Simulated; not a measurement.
A series of calculations on SnPH7O

### Relaxation

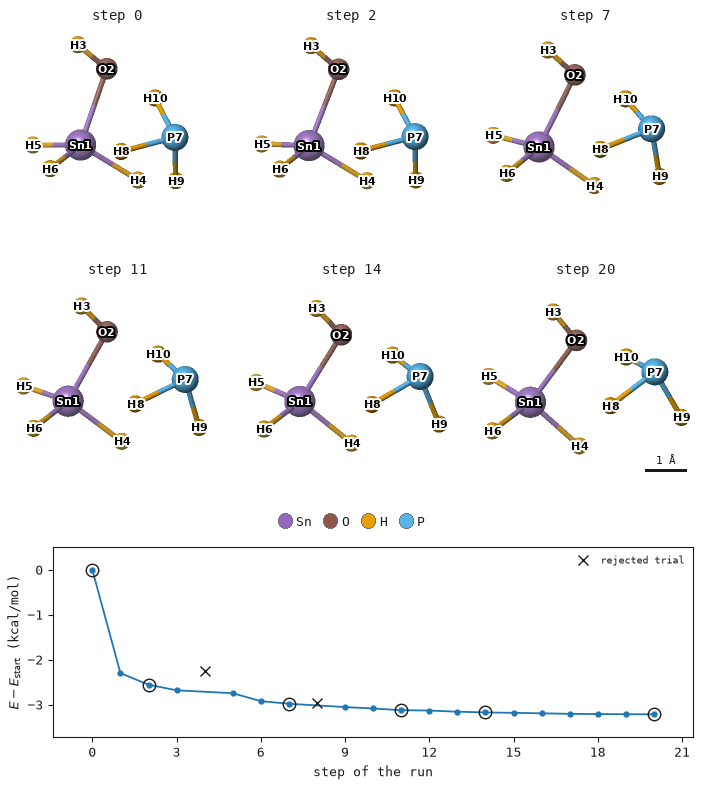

Frames of a relaxation of SnPH$_{7}$O, marked on the history of the run. A ball-and-stick model, seen from a free direction.

The run was meant to prepare an end point of a later path (reaction) calculation, from a guessed geometry; whether the relaxed structure still is that end point isn't judged here.

These are results of an electronic-structure code, RKS PBE/def2-SVP, not measurements.

Input file:
```yaml
crystal:
  periodic: [false, false, false]
  atoms:
    - { symbol: Sn, position_ang: [-0.064909, 0.076324, 0.015757] }
    - { symbol: O, position_ang: [-0.013979, 0.178382, 1.998538] }
    - { symbol: H, position_ang: [-0.893291, 0.008333, 2.386447] }
    - { symbol: H, position_ang: [1.574896, 0.311287, -0.437949] }
    - { symbol: H, position_ang: [-1.043534, 1.405375, -0.53306] }
    - { symbol: H, position_ang: [-0.756886, -1.407559, -0.536355] }
    - { symbol: P, position_ang: [1.783831, -2.818525, 1.322395] }
    - { symbol: H, position_ang: [0.58135, -3.263511, 0.668681] }
    - { symbol: H, position_ang: [2.210555, -2.053159, 0.182539] }
    - { symbol: H, position_ang: [1.141467, -1.703849, 1.943606] }
basis:
  gaussian: { orbitals: def2-SVP }
hamiltonian:
  xc: pbe
relax:
  f_tol: 0.03
  max_steps: 50
output:
  orbitals: {}
```

Launched with:
```bash
dft run input.yaml --threads 2 --pin off --max-ram 3072MiB --backend cpu --events-out ev --progress --plain --runs-dir out
```

### Describe the path.

After 18 accepted moves (20 points after the start) the energy has fallen by 3.21 kcal/mol. The largest force component goes from 0.97 to 0.015 eV/Å. The line search rejected the trial steps at points 4, 8 of the run, counted from 0. The forces were under the threshold at step 10 (counted from 0), but the run went on from there. H9 moves most after the best rigid fit: 1.33 Å. Largest moves by element: H 1.33 Å, P 0.77 Å, Sn 0.68 Å, O 0.44 Å. Among the contacts that change: Sn1–O2 1.986 → 2.026 Å, P7–H10 1.429 → 1.446 Å, Sn1–H5 1.739 → 1.733 Å, Sn1–H6 1.728 → 1.732 Å. Bond angles that change, for instance: O2–Sn1–H6 111.9° → 109.6°, H4–Sn1–H5 110.4° → 112.5°. The run took 34 s on 2 threads of Arm Neoverse V1, with other jobs on the host, peak memory 0.13 GiB. From step 0 to 2: P and H atoms move most (0.25 Å), energy −2.55 kcal/mol. From step 2 to 7: H9 moves most (0.33 Å), energy −0.42 kcal/mol. From step 7 to 11: H9 moves most (0.26 Å), energy −0.14 kcal/mol. From step 11 to 14: H9 moves most (0.21 Å), energy −0.05 kcal/mol. From step 14 to 20: H9 moves most (0.31 Å), energy −0.04 kcal/mol.

Limits of the set-up: the start holds two separate molecules, 2.2 Å apart at their closest, whose relative position is a soft coordinate and is computed without a dispersion correction.

### Relaxation

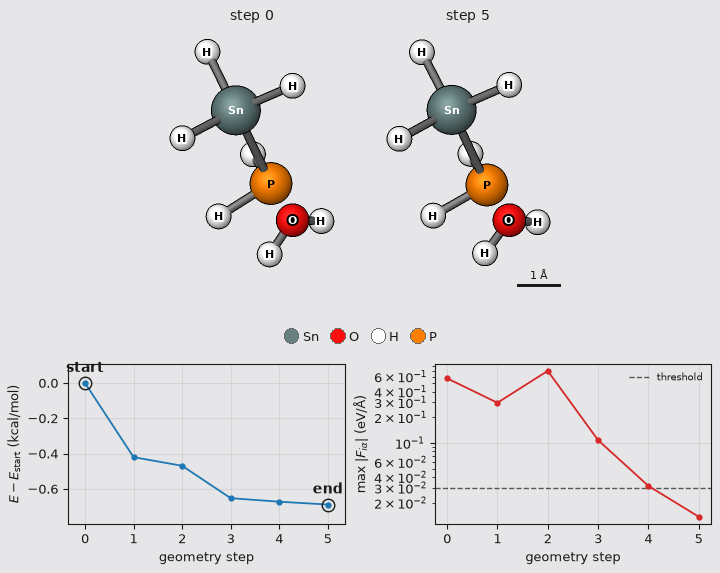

First and last geometry of a relaxation of SnPH7O, with the history of the run. The picture is a ball-and-stick view, seen from a free direction.

The run was meant to prepare an end point of a later path (reaction) calculation, from a guessed geometry; whether the relaxed structure still is that end point isn't judged here.

All numbers below come from RKS PBE/def2-SVP. (no spin polarisation; force threshold 0.03 eV/Å; at most 50 steps)

Read the history and describe the run.

Answer. It converged. The atom that moves furthest after the best rigid fit is an H atom (0.084 Å). By element the largest moves are H 0.084 Å, P 0.053 Å, O 0.030 Å, Sn 0.025 Å. Among the contacts that change: P–Sn 2.483 → 2.555 Å, H–O 0.992 → 0.978 Å. After 5 geometry steps the energy has fallen by 0.69 kcal/mol. The largest force component goes from 0.57 to 0.014 eV/Å.

Limits of the set-up: the start holds two separate molecules, 2.6 Å apart at their closest, whose relative position is a soft coordinate and is computed without a dispersion correction.

### Path

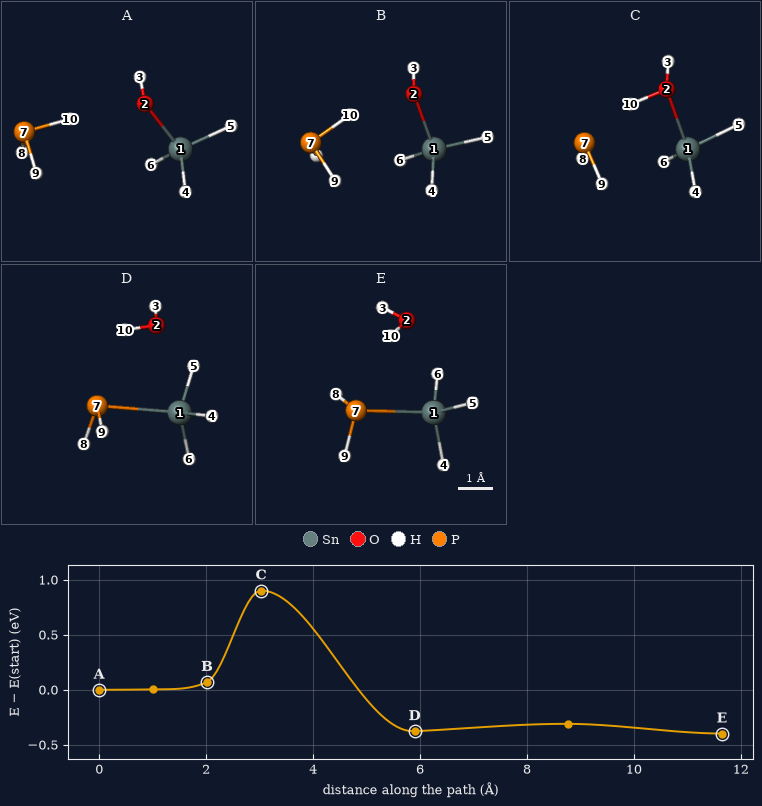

A search for the minimum-energy path of SnPH7O, made up at the start of SnH4O and PH$_{3}$ by the nudged elastic band. Images are numbered from 0 (start) to 6 (end). Frames A to E are images 0, 2, 3, 4, 6. The picture is a ball-and-stick view, seen at a tilt.

Computed with RKS PBE/def2-SVP. Set-up: 5 movable images; climbing image; force threshold 0.05 eV/Å; iteration limit 60; starting path through a guess of the saddle point.

**What happens along the path, and what is the barrier?**

The path has more than one stage, and so few images may leave a stage unresolved. Breaking: P7–H10 (1.45 → 1.81 at the top → 2.68 Å), Sn1–O2 (2.03 → 2.19 at the top → 3.18 Å). Forming: O2–H10 (2.33 → 1.18 at the top → 0.98 Å), Sn1–P7 (4.99 → 3.28 at the top → 2.56 Å). Forward barrier 0.90 eV, backward barrier 1.30 eV, with image 3 at the top; the reaction energy is −0.40 eV. The profile has 2 maxima (images 3, 5) with a dip at image 4 (−0.38 eV), so the process runs in steps. The band converged in 25 iterations. The largest component of the band force went from 5.1 to 0.048 eV/Å. The climbing image converged on the top of the path. Its vibrational analysis gives one imaginary mode (780i cm⁻¹), as a transition state must have.

Limits of the set-up: the start holds two separate molecules, 2.3 Å apart at their closest, whose relative position is a soft coordinate and is computed without a dispersion correction.
